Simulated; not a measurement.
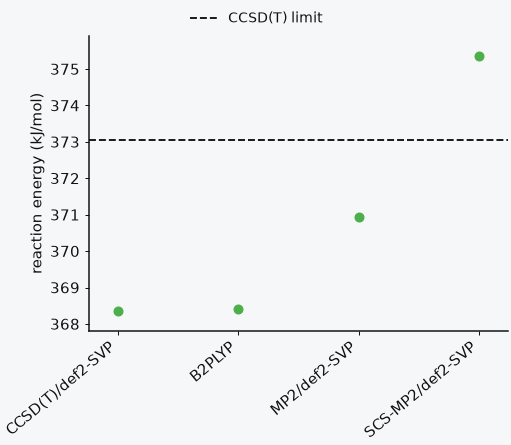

Electronic reaction energy of C₂H₇GaO₂ (C[O][GaH][O]C) → CH₂ ([CH2]) [triplet] + CH₅GaO₂ (C[O][GaH][OH]) (SMILES in brackets) at several levels (functionals in def2-TZVPP unless a basis is named), isolated molecules at PBE0-D4 triple-zeta geometries, minima by their frequencies, no zero-point or thermal terms. The line is frozen-core CCSD(T) at the basis limit (MP2 extrapolated from triple and quadruple zeta, plus CCSD(T) less MP2 in a smaller set). B2PLYP holds a correlation term that converges slowly with the basis, so part of the distance to the limit is basis error. No dispersion term is added to B2PLYP. The distance of CCSD(T)/def2-SVP, MP2/def2-SVP and SCS-MP2/def2-SVP to the limit includes basis error. The limit lies 8.4 kJ/mol from CCSD(T)/def2-TZVPP, so the line itself is uncertain by a part of that.

Question: What range do the values span, the line included?

Answer: From 368.4 kJ/mol (CCSD(T)/def2-SVP) to 375.4 kJ/mol (SCS-MP2/def2-SVP).

Question: What do zero-point energy and temperature add?

Answer: Zero-point change −28.1 kJ/mol; at 298.15 K and 1 bar the CCSD(T) limit plus thermal terms gives an enthalpy of reaction of 350.2 and a free energy of 305.5 kJ/mol (harmonic PBE0-D4 modes, ideal gas).

Known limits of this run: no scalar relativity up to krypton; outer-core shells are correlated without core-valence functions, which makes the correlated values less sure; one conformer of each flexible molecule; other spin states of the triplet species weren't compared here.
